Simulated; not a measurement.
**Ti2COS MXene bilayer (AA) in a perpendicular field**

What dipole does a perpendicular field induce in the Ti2COS MXene bilayer (AA)? A positive field points along +c.

Program: an electronic-structure code. Level of theory: plane-wave DFT, LDA, built-in PAW. Results are calculated unless marked as measured.

**1. The starting structure**

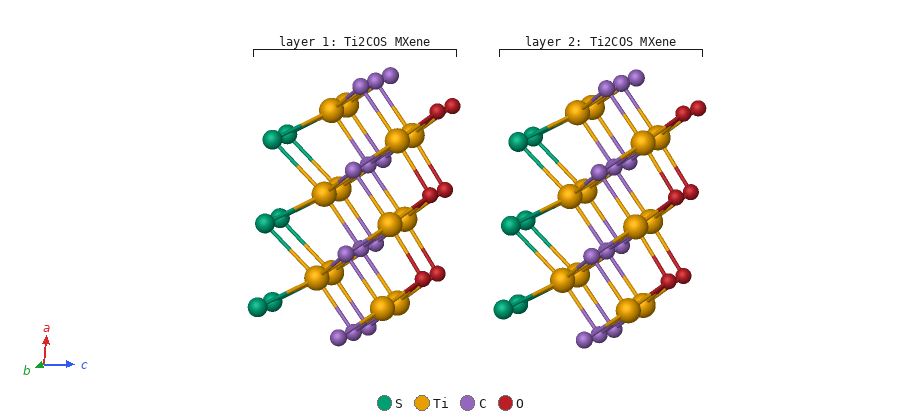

Start, viewed from the side, with the c axis across the page; sulfur teal, titanium orange, carbon purple, oxygen red. 3×2×1 cells are drawn. Some periodic images of atoms are drawn too.

The cell holds 10 atoms: 2 S, 4 Ti, 2 C and 2 O. Its edges and angles: a = 3.100 Å, b = 3.100 Å, c = 58.002 Å, α = 90.0°, β = 90.0°, γ = 120.0°. Regions: layer 1: Ti2COS MXene, 5 atoms (1 S, 2 Ti, 1 C and 1 O); layer 2: Ti2COS MXene, 5 atoms (1 S, 2 Ti, 1 C and 1 O). Vacuum lies along c.

Coordinates:

```cif
data_structure
_symmetry_space_group_name_H-M 'P 1'
_symmetry_Int_Tables_number 1
_cell_length_a 3.1002
_cell_length_b 3.1002
_cell_length_c 58.0016
_cell_angle_alpha 90.000
_cell_angle_beta 90.000
_cell_angle_gamma 120.000
_cell_volume 482.79
loop_
_atom_site_label
_atom_site_type_symbol
_atom_site_fract_x
_atom_site_fract_y
_atom_site_fract_z
_atom_site_occupancy
S1 S 0.33333 0.66667 0.38361 1
Ti2 Ti 0.66667 0.33333 0.41345 1
C3 C 0.00000 0.00000 0.43454 1
Ti4 Ti 0.33333 0.66667 0.45563 1
O5 O 0.66667 0.33333 0.47457 1
S6 S 0.33333 0.66667 0.52543 1
Ti7 Ti 0.66667 0.33333 0.55527 1
C8 C 0.00000 0.00000 0.57636 1
Ti9 Ti 0.33333 0.66667 0.59745 1
O10 O 0.66667 0.33333 0.61639 1
```

**2. Relaxation**

The starting cell is a guess, so the in-plane lattice and the atoms are relaxed first, with the slab cut off from its images along the normal.

Input file input.yaml:

```yaml
crystal:
  lattice:
    - [3.10024, 0.0, 0.0]
    - [-1.55012, 2.6848865978, 0.0]
    - [0.0, 0.0, 58.001552243]
  atoms:
    - { symbol: S, position: [0.3333333333, 0.6666666667, 0.3836104232] }
    - { symbol: Ti, position: [0.6666666667, 0.3333333333, 0.4134540021], spin: 1.0 }
    - { symbol: C, position: [0.0, 0.0, 0.434544336] }
    - { symbol: Ti, position: [0.3333333333, 0.6666666667, 0.45563467], spin: 1.0 }
    - { symbol: O, position: [0.6666666667, 0.3333333333, 0.4745696461] }
    - { symbol: S, position: [0.3333333333, 0.6666666667, 0.5254303539] }
    - { symbol: Ti, position: [0.6666666667, 0.3333333333, 0.5552739328], spin: -1.0 }
    - { symbol: C, position: [0.0, 0.0, 0.5763642668] }
    - { symbol: Ti, position: [0.3333333333, 0.6666666667, 0.5974546007], spin: -1.0 }
    - { symbol: O, position: [0.6666666667, 0.3333333333, 0.6163895768] }
  periodic: [true, true, false]
magnetization:
  spin_polarized: true
kpoints:
  mp_grid: { grid: [12, 12, 1] }
hamiltonian:
  xc: lda
scf:
  occupations: { method: fermi_dirac, width: 0.05 }
  convergence: { dr2_threshold: 1.0e-09 }
relax:
  f_tol: 0.004
  max_steps: 90
  cell: {}
output:
  write_potential: true
  write_density: true
  volumetric_format: npy
```

On the command line:

```bash
$ dft run input.yaml --threads 4 --pin off --max-ram 6144MiB --backend cpu --events-out ev --progress --plain --runs-dir out
```

Numbers of over 12 decimals in the logs are rounded to 6 here.

The log of the run:

```text
Warning: relax.cell: scf.convergence.dr2_threshold = 1e-9 eV is looser than the 1.81053491657e-10 eV advised for a relaxation that steers and ends on the stress (1e-10 eV for each atom of the cell: 10, times the square of relax.cell.stress_2d_tol = 0.05 N/m over 23.5 Å (the atoms' height at the walk's start and 5 Å past either face), 2.128e-2 GPa, over a crystal's default 0.05). What an SCF threshold leaves in a stress goes as its square root, and in the free energy as the threshold itself, and one threshold admits the most on a small cell: [figures from the program's tests cut] Set scf.convergence.dr2_threshold to 1.81053491657e-10 eV or tighter. [rest of the remark cut]
Engine: dft, x86_64-unknown-linux-gnu
Pseudopotentials: kind: paw
Pseudopotential: S, paw, valence charge 6, recommended cutoff 420 eV (normal), S.paw
Pseudopotential: Ti, paw, valence charge 12, recommended cutoff 420 eV (normal), Ti.paw
Pseudopotential: C, paw, valence charge 4, recommended cutoff 420 eV (normal), C.paw
Pseudopotential: O, paw, valence charge 6, recommended cutoff 420 eV (normal), O.paw
Functional definition: SPW92
  exchange = slater_x
  correlation = pw_c
Crystal: 10 atoms, lattice volume = 482.793 Å³
Basis set: ecut = 420 eV, 9373 PW (Γ)
Bands: 52, of which v1, the nominal top of the filled ones, is band 40 counted from 1 (39 counted from 0)
Symmetry: 6 space group operations
Space group: P3m1 (ITA 156), of the structure as read, at distance tolerance 7.8e-5 Å
Magnetic group: BNS 156.49 (UNI 1279), of the structure as read, at distance tolerance 7.8e-5 Å
k-points: 19 of 144 (time reversal used)
Non-local potential: S, projectors of the file, l = 0: 2, l = 1: 2, l = 2: 2
Non-local potential: Ti, projectors of the file, l = 0: 3, l = 1: 2, l = 2: 3, l = 3: 1
Non-local potential: C, projectors of the file, l = 0: 2, l = 1: 2, l = 2: 1
Non-local potential: O, projectors of the file, l = 0: 2, l = 1: 2, l = 2: 1
PAW form: soft (Blöchl's): semilocal exchange-correlation on the pseudo side does not see the compensation charge
PAW frozen core: S, regenerated for the run's functional, and the local potential with it (the file was generated under x = pbe(κ = 0.804, μ = 0.219515), c = pbe(β = 0.066725))
PAW frozen core: Ti, regenerated for the run's functional, and the local potential with it (the file was generated under x = pbe(κ = 0.804, μ = 0.219515), c = pbe(β = 0.066725))
PAW frozen core: C, regenerated for the run's functional, and the local potential with it (the file was generated under x = pbe(κ = 0.804, μ = 0.219515), c = pbe(β = 0.066725))
PAW frozen core: O, regenerated for the run's functional, and the local potential with it (the file was generated under x = pbe(κ = 0.804, μ = 0.219515), c = pbe(β = 0.066725))
PAW one-centre angular grid: S, 110 points (default); XC on 64 Gauss nodes
PAW one-centre angular grid: Ti, 590 points (default); XC on 64 Gauss nodes
PAW one-centre angular grid: C, 110 points (default); XC on 64 Gauss nodes
PAW one-centre angular grid: O, 110 points (default); XC on 64 Gauss nodes
Initial density: superposition of atomic densities (neutral atoms: chi_scale 0, normalization atom)
Starting moments: Σ|m| = 4 μB on 4 of 10 sites
Starting magnetic order: compensated ferrimagnet; no operation exchanges its spin sublattices
Initial wavefunctions: pseudopotential atomic-orbital guess
Functional: x = slater, c = lda
SCF iter   1: F=—  HF=-13156.836782 eV  |F-HF|=—  |Δ(HF+E_count)|=         —  Δρ=4.17e-2 (↑4.17e-2 ↓4.17e-2)  dr2=6.65e1  dr2_m=9.71e-1  M=-0.005 μB ∫|m|=1.768 μB  β_m=0.30  ethr=3.10e-3  ⟨swp⟩=10.4  Hψ=11817  notcnv=0  defer=26
Mixer restart at iter 1: flushing history
preconditioner: auto → LDOS  [metal: Δε(μ)=0.020 eV  Ē_g=8.882 eV  σ=0.050 eV  W_gap=0.10  n_scr=36 (ndim 8)  ℏωp=11.7 eV  f_vac=0.707  D(μ)=5.21/eV (n_scr^D=24)]
spin=Collinear: LDOS preconditioning applied to the charge; magnetization (m = ρ↑ − ρ↓) channel mixes plain (no charge-response kernel on spin).
SCF iter   2: F=—  HF=-13148.147787 eV  |F-HF|=—  |Δ(HF+E_count)|=    8.69e0  Δρ=2.09e-2 (↑2.09e-2 ↓2.08e-2)  dr2=1.64e1  dr2_m=5.58e-1  M=0.005 μB ∫|m|=1.457 μB  β_m=0.43  ethr=3.10e-3  ⟨swp⟩=4.8  Hψ=5778  notcnv=0  defer=101
SCF iter   3: F=—  HF=-13145.990147 eV  |F-HF|=—  |Δ(HF+E_count)|=    2.16e0  Δρ=7.86e-3 (↑7.86e-3 ↓7.70e-3)  dr2=2.08e-1  dr2_m=1.59e-1  M=0.027 μB ∫|m|=0.901 μB  β_m=0.59  ethr=3.10e-3  ⟨swp⟩=4.6  Hψ=5283  notcnv=0  defer=122
SCF iter   4: F=—  HF=-13146.412844 eV  |F-HF|=—  |Δ(HF+E_count)|=         —  Δρ=4.85e-3 (↑4.85e-3 ↓4.85e-3)  dr2=8.23e-2  dr2_m=8.84e-2  M=0.003 μB ∫|m|=0.264 μB  β_m=0.59  ethr=2.60e-4  ⟨swp⟩=4.6  Hψ=5051  notcnv=0  defer=147
SCF iter   5: F=—  HF=-13146.381133 eV  |F-HF|=—  |Δ(HF+E_count)|=   3.17e-2  Δρ=1.79e-3 (↑1.79e-3 ↓1.79e-3)  dr2=3.47e-3  dr2_m=1.34e-2  M=0.001 μB ∫|m|=0.146 μB  β_m=0.80  ethr=1.03e-4  ⟨swp⟩=3.1  Hψ=3566  notcnv=0  defer=148
SCF iter   6: F=—  HF=-13146.380973 eV  |F-HF|=—  |Δ(HF+E_count)|=   1.61e-4  Δρ=5.93e-4 (↑5.14e-4 ↓5.93e-4)  dr2=6.81e-3  dr2_m=4.75e-4  M=0.000 μB ∫|m|=0.043 μB  β_m=0.70  ethr=4.34e-6  ⟨swp⟩=4.0  Hψ=4841  notcnv=0  defer=153
SCF iter   7: F=—  HF=-13146.380500 eV  |F-HF|=—  |Δ(HF+E_count)|=   4.73e-4  Δρ=2.48e-4 (↑2.48e-4 ↓1.92e-4)  dr2=5.04e-4  dr2_m=1.60e-4  M=-0.000 μB ∫|m|=0.026 μB  β_m=0.76  ethr=4.34e-6  ⟨swp⟩=3.1  Hψ=3413  notcnv=0  defer=152
SCF iter   8: F=—  HF=-13146.380578 eV  |F-HF|=—  |Δ(HF+E_count)|=   7.77e-5  Δρ=9.47e-5 (↑6.12e-5 ↓9.47e-5)  dr2=1.39e-4  dr2_m=1.79e-5  M=-0.000 μB ∫|m|=0.008 μB  β_m=0.71  ethr=6.30e-7  ⟨swp⟩=3.0  Hψ=3544  notcnv=0  defer=151
SCF iter   9: F=—  HF=-13146.380580 eV  |F-HF|=—  |Δ(HF+E_count)|=   2.50e-6  Δρ=3.23e-5 (↑3.23e-5 ↓1.93e-5)  dr2=1.04e-5  dr2_m=1.18e-6  M=-0.000 μB ∫|m|=0.001 μB  β_m=0.67  ethr=1.74e-7  ⟨swp⟩=2.8  Hψ=3377  notcnv=0  defer=151
SCF iter  10: F=—  HF=-13146.380581 eV  |F-HF|=—  |Δ(HF+E_count)|=   8.61e-7  Δρ=8.96e-6 (↑6.63e-6 ↓8.96e-6)  dr2=3.17e-7  dr2_m=1.93e-7  M=-0.000 μB ∫|m|=0.001 μB  β_m=0.72  ethr=1.31e-8  ⟨swp⟩=3.3  Hψ=4071  notcnv=0  defer=151
SCF iter  11: F=—  HF=-13146.380582 eV  |F-HF|=—  |Δ(HF+E_count)|=   4.38e-7  Δρ=3.45e-6 (↑3.45e-6 ↓2.41e-6)  dr2=1.58e-7  dr2_m=1.88e-8  M=-0.000 μB ∫|m|=0.000 μB  β_m=0.66  ethr=3.96e-10  ⟨swp⟩=3.5  Hψ=4481  notcnv=0  defer=151
SCF iter  12: F=—  HF=-13146.380582 eV  |F-HF|=—  |Δ(HF+E_count)|=   8.48e-9  Δρ=1.32e-6 (↑1.32e-6 ↓1.10e-6)  dr2=2.09e-8  dr2_m=4.71e-9  M=-0.000 μB ∫|m|=0.000 μB  β_m=0.71  ethr=1.98e-10  ⟨swp⟩=2.7  Hψ=3310  notcnv=0  defer=151
[...]
iter 1 solved again at ethr=2.46e-7 eV; its pass at ethr=3.10e-3 eV (dr2=1.97e-4 eV) is discarded
SCF iter   1: F=—  HF=-13147.787801 eV  |F-HF|=—  |Δ(HF+E_count)|=         —  Δρ=1.59e-6 (↑1.59e-6 ↓1.58e-6)  dr2=1.45e-8  dr2_m=1.85e-11  M=0.000 μB ∫|m|=0.000 μB  β_m=0.65  ethr=2.46e-7  ⟨swp⟩=6.4  Hψ=20896  notcnv=0
eigensolver tolerance schedule: the retry pair's looser diagonalisation over-reported the residual by 13574.01 of it (diagonalisation noise at an unbounded share of the residual, at the tolerance the schedule requests for it); recorded, not acted on — ethr = c·dr2/N_el stays at c = 1.0e-1
preconditioner: auto → LDOS  [metal: Δε(μ)=0.018 eV  Ē_g=8.097 eV  σ=0.050 eV  W_gap=0.09  n_scr=32 (ndim 8)  ℏωp=11.9 eV  f_vac=0.728  D(μ)=2.04/eV (n_scr^D=16)]
spin=Collinear: LDOS preconditioning applied to the charge; magnetization (m = ρ↑ − ρ↓) channel mixes plain (no charge-response kernel on spin).
SCF iter   2: F=—  HF=-13147.787737 eV  |F-HF|=—  |Δ(HF+E_count)|=   6.37e-5  Δρ=8.03e-7 (↑7.99e-7 ↓8.03e-7)  dr2=2.65e-8  dr2_m=5.62e-12  M=0.000 μB ∫|m|=0.000 μB  β_m=0.30  ethr=1.81e-11  ⟨swp⟩=6.4  Hψ=8048  notcnv=0
SCF iter   3: F=—  HF=-13147.787737 eV  |F-HF|=—  |Δ(HF+E_count)|=   5.40e-9  Δρ=7.40e-7 (↑7.40e-7 ↓7.36e-7)  dr2=6.30e-9  dr2_m=6.42e-12  M=0.000 μB ∫|m|=0.000 μB  β_m=0.65  ethr=1.81e-11  ⟨swp⟩=2.4  Hψ=2712  notcnv=0
SCF iter   4: F=—  HF=-13147.787737 eV  |F-HF|=—  |Δ(HF+E_count)|=   2.07e-9  Δρ=5.14e-7 (↑5.10e-7 ↓5.14e-7)  dr2=6.48e-9  dr2_m=9.85e-13  M=0.000 μB ∫|m|=0.000 μB  β_m=0.52  ethr=7.87e-12  ⟨swp⟩=3.0  Hψ=4192  notcnv=0
SCF iter   5: F=—  HF=-13147.787737 eV  |F-HF|=—  |Δ(HF+E_count)|=   1.15e-9  Δρ=2.57e-7 (↑2.55e-7 ↓2.57e-7)  dr2=1.78e-9  dr2_m=5.12e-13  M=0.000 μB ∫|m|=0.000 μB  β_m=0.76  ethr=7.87e-12  ⟨swp⟩=2.3  Hψ=3027  notcnv=0
SCF iter   6: F=-13147.787737 eV  HF=-13147.787737 eV  |F-HF|=1.71e-10  |Δ(HF+E_count)|=  1.02e-10  Δρ=9.12e-8 (↑9.04e-8 ↓9.12e-8)  dr2=2.78e-10  dr2_m=1.46e-13  M=0.000 μB ∫|m|=0.000 μB  ethr=1.25e-12  ⟨swp⟩=12.7  Hψ=15901  notcnv=0
the starting moments were not kept: the SCF closed with an absolute magnetisation of 7.8e-7 μB, where they sum to 4 μB in size (4 sites). That is at most 0.1 of that sum. Measured as dr2_m measures the in/out step, that magnetisation stands 4.6e-14 eV from none, at or under the dr2_threshold of 1.0e-9 eV: it is no larger than a step whose dr2_m would equal this threshold.
SCF 11 converged in 6 iterations: F = -13147.787737 eV  dr2 = 2.78e-10
relax step  11: F+E_penalty+E_count = -13147.78773704 eV  Δ(F+E_penalty+E_count) = +2.742e-4 eV  max|allowed force component| = 3.164e-3 eV/Å  Δτ_max = 0.0000 Å  P = -0.031 N/m  Ω = 466.047 Å³  fix = [c, alpha, beta]  reactions: c -0.000 N/m  stress off target by 3.13e-2 N/m on what of the cell is left free  SCF on the basis re-selected at this cell (its energy is not comparable with the rows above)  (6 SCF iters)
basis re-selected at this cell: Δ(F+E_penalty+E_count) = +2.742e-4 eV, ΔP = -0.003 N/m vs the last step (what re-selecting the basis moved, of the pressure what is left beyond the Pulay correction that the steps carried, after the strain that the cell walked since its last selection, with what the two solves' SCF thresholds leave and, on support functions, any second-order correction that the steps lacked; it is no m [...]
WARN: The output density's exchange-correlation potential varies sharply where the density is thin. Do not read a vacuum level from v_tot or v_xc, or from such a field of the output density. On a cell that repeats whose density bears no net charge and no dipole along the vacuum's axis use v_es (v_loc + v_h of the components); under efield.dipole_correction with no amplitude use v_es + v_field, which holds any externa [...]
SCF converged after 6 iterations
Magnetization: 0.0000 μB (40.0000 up, 40.0000 down)
Absolute magnetization: 0.0000 μB (∫|ρ↑−ρ↓|, with the PAW one-centre terms)
Spin contamination: 0.0000 ħ² per cell (⟨S²⟩ above its minimum at these occupations)
Per-site moments (μB) at R_I (Å): [(-4.262859115732729e-8, 0.977504), (7.910697078017992e-8, 0.869980), (-1.013085055473763e-7, 0.869980), (4.948875870742253e-8, 0.804080), (-1.3717568424563827e-9, 0.804080), (3.972318698023357e-8, 0.976454), (-6.48742426126017e-8, 0.871135), (8.812329228893099e-8, 0.871135), (-6.484773826666301e-8, 0.807059), (5.798016983956065e-8, 0.807059)]
Free energy (F): -13147.787737 eV
Harris-Foulkes:  -13147.787737 eV  (|F-HF|=1.71e-10)
Internal energy: -13147.771033 eV  (E = F + TS)
E sigma→0 (E₀):  -13147.779385 eV
Entropy (-TS):   -0.016704 eV (-1.670 meV/atom)
Fermi energy:    -6.007110 eV
--- Per-component energies (eV) ---
  E_band       = -2016.992912
  E_kinetic    = 1841.509871
  E_local      = -702328.995768  (includes V_loc(G=0)·N_el)
  E_nonlocal   = 250.826333
  E_hartree    = 349987.723846
  E_xc         = -828.128006
  E_vxc        = -978.277398  (∫ρ·V_xc dr)
  E_paw        = -5605.548437  (= ΣΔE_a)
  E_vpaw       = -777.512980  (= ΣTr[D̂ρ^β])
  E_aug_tail   = 0.005485  (compensation charges beyond the density's cutoff)
  E_ewald      = 343532.905940
  E_core_change = 1.929704  (= ΣΔE_core)
  E_smearing   = -0.016704  (= −TS)
  E_closure    = -0.000000  (closes the sum)
  Σ components = -13147.787737   (vs F -13147.787737, Δ=0.00e0)
--- Forces (eV/Å), atoms counted from 1 ---
  atom   1  S     -0.00000000     0.00000000    -0.00077225
  atom   2  Ti    -0.00000000    -0.00000000     0.00323440
  atom   3  C      0.00000000     0.00000000    -0.00159055
  atom   4  Ti    -0.00000000    -0.00000000    -0.00045538
  atom   5  O      0.00000000    -0.00000000     0.00006574
  atom   6  S     -0.00000000     0.00000000     0.00098645
  atom   7  Ti    -0.00000000    -0.00000000    -0.00070610
  atom   8  C     -0.00000000     0.00000000     0.00130164
  atom   9  Ti    -0.00000000    -0.00000000    -0.00149056
  atom  10  O      0.00000000    -0.00000000     0.00012718
  max |Σ_I F_I| component: 7.01e-4 eV/Å
--- 2D stress c σ (N/m, compression-positive) ---
       -0.031323       0.000000      -0.000000
        0.000000      -0.031323      -0.000000
       -0.000000      -0.000000      -0.000000
  P = ½ c Tr σ = -0.0313 N/m
--- Band table (eV; the first three rows and the last of 38) ---
  k-point 0 ↑: bands = [... 36 lower, -5.4000, -5.4000, -5.3901, -5.3901, -4.9739, -4.9739, -4.9054, -4.9054, ... 8 higher]
  k-point 1 ↑: bands = [... 36 lower, -6.1029, -6.0424, -5.8195, -5.7819, -5.2207, -5.1762, -4.7243, -4.6780, ... 8 higher]
  k-point 2 ↑: bands = [... 36 lower, -6.8813, -6.7529, -6.2661, -6.2198, -5.5688, -5.4882, -4.6414, -4.6097, ... 8 higher]
  k-point 18 ↓: bands = [... 36 lower, -8.7304, -8.5113, -8.4069, -8.3110, -4.7616, -4.7347, -4.5820, -4.5039, ... 8 higher]
  the weakly bound empty levels are not read free of the cell's end (no_gap_told)
--- Relaxed structure (9 steps of the walk, 9 accepted, 2 SCFs on fresh bases) ---
  F+E_penalty+E_count = -13147.78773704 eV   max|allowed force component| = 3.164e-3 eV/Å   (the final SCF, on the basis selected at the relaxed cell)
  cell:  # Å, volume = 466.0465 Å³
    - [3.045997, 0.0, 0]
    - [-1.522999, 2.637911, 0]
    - [0, 0, 58.001552243]
  atoms:
    - { symbol: S, position: [0.333333, 0.666667, 0.391423] }
    - { symbol: Ti, position: [0.666667, 0.333333, 0.418808] }
    - { symbol: C, position: [9.004683112103096e-18, 0, 0.438880] }
    - { symbol: Ti, position: [0.333333, 0.666667, 0.461532] }
    - { symbol: O, position: [0.666667, 0.333333, 0.476029] }
    - { symbol: S, position: [0.333333, 0.666667, 0.523299] }
    - { symbol: Ti, position: [0.666667, 0.333333, 0.550618] }
    - { symbol: C, position: [-1.1605304287186634e-17, 0, 0.570777] }
    - { symbol: Ti, position: [0.333333, 0.666667, 0.593289] }
    - { symbol: O, position: [0.666667, 0.333333, 0.608072] }
```

Run time: 3.9 min. Hardware: 4 threads of Intel Xeon Platinum 8488C (Sapphire Rapids), shared host; peak memory 1.5 GiB; 15 min of CPU time.

The steps of the relaxation:

```
step  energy less that of the first step (eV)  largest force component (eV/Å)  volume (Å³)
   1                                   0.0000                          3.4719       482.79
   2                                  -1.3112                          1.2611       468.78
   3                                  -1.3943                          0.4138       460.60
   4                                  -1.4126                          0.1530       466.40
   5                                  -1.4150                          0.0639       466.27
   6                                  -1.4153                          0.0204       466.57
   7                                  -1.4154                          0.0029       466.47
   8                                  -1.4155                          0.0021       466.39
  9*                                  -1.4072                          0.0024       466.39
  10                                  -1.4074                          0.0032       466.05
 11*                                  -1.4072                          0.0032       466.05
```

Relaxation steps marked * repeat the geometry before them on a plane-wave basis chosen anew for their cell, so energy and pressure can jump there.

Forces are held to the 6 operations that the run works with; a distortion that breaks them can't arise in this run.

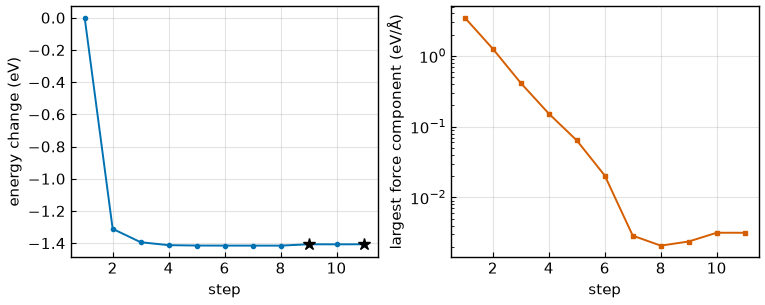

Energy and largest force along the relaxation. Stars mark steps on a basis chosen anew.

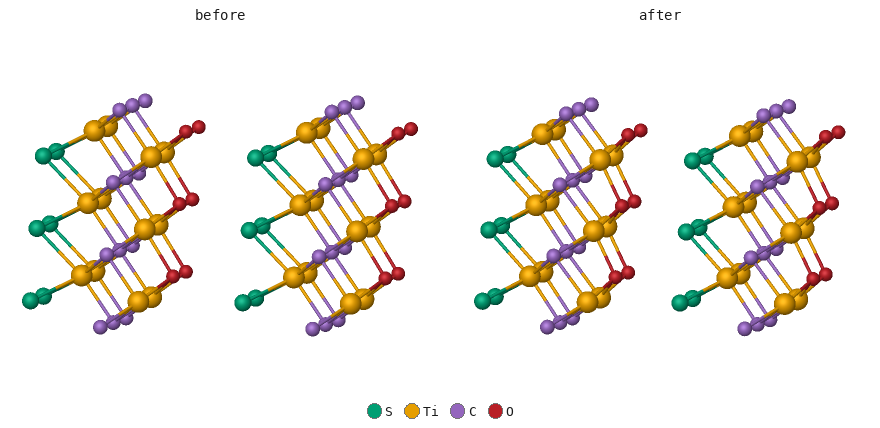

The structure before and after the relaxation, drawn at the same scale.

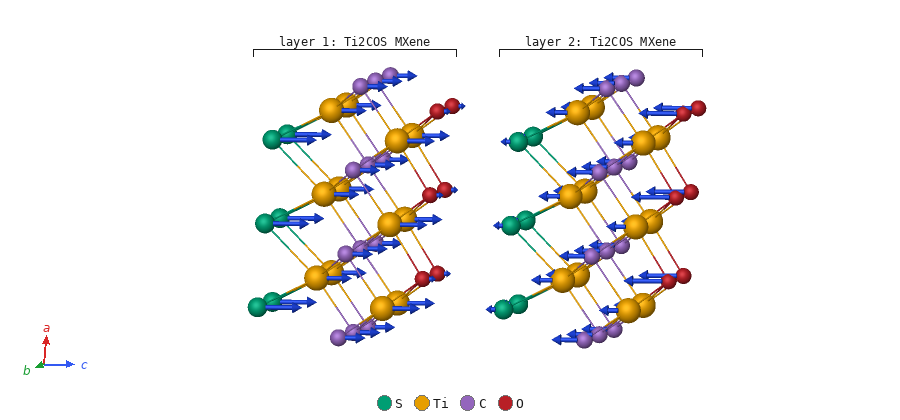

Displacements in the relaxation, exaggerated, measured against the changing cell; the longest in the cell stands for 0.48 Å. 3×2×1 cells are drawn. Some periodic images of atoms are drawn too.

```
cell as run  before  after  change
      a (Å)   3.100  3.046  -1.7 %
      b (Å)   3.100  3.046  -1.7 %
```

The atoms that moved most (Å, along periodic axes as changes of fractional coordinates times the final cell, across vacuum about the mean position):

```
atom     dx     dy      dz  length
 O10  0.000  0.000  -0.482   0.482
  S1  0.000  0.000   0.453   0.453
 Ti4  0.000  0.000   0.342   0.342
  C8  0.000  0.000  -0.324   0.324
 Ti2  0.000  0.000   0.311   0.311
 Ti7  0.000  0.000  -0.270   0.270
  C3  0.000  0.000   0.251   0.251
 Ti9  0.000  0.000  -0.242   0.242
```

This step gave:

```yaml
energy_at_zero_smearing: -13147.7794 eV
```

The lattice constant a goes from 3.100 to 3.046 Å.

[end of part 1 of 3]

[Logs are printed without paths, hosts, clocks, repeated set-up lines and the standing remarks that a program may print on its own settings, such as how far it seeks lower states.]

[Hosts, paths, dates, database ids (printed as entryN), source tags and the programs' standing remarks are cut or masked in the printed files.]

[Maps of the electrostatic potential energy from the program leave out the sawtooth potential of an applied field or a dipole correction, so their vacuum need not be flat; planar profiles and work functions include it.]
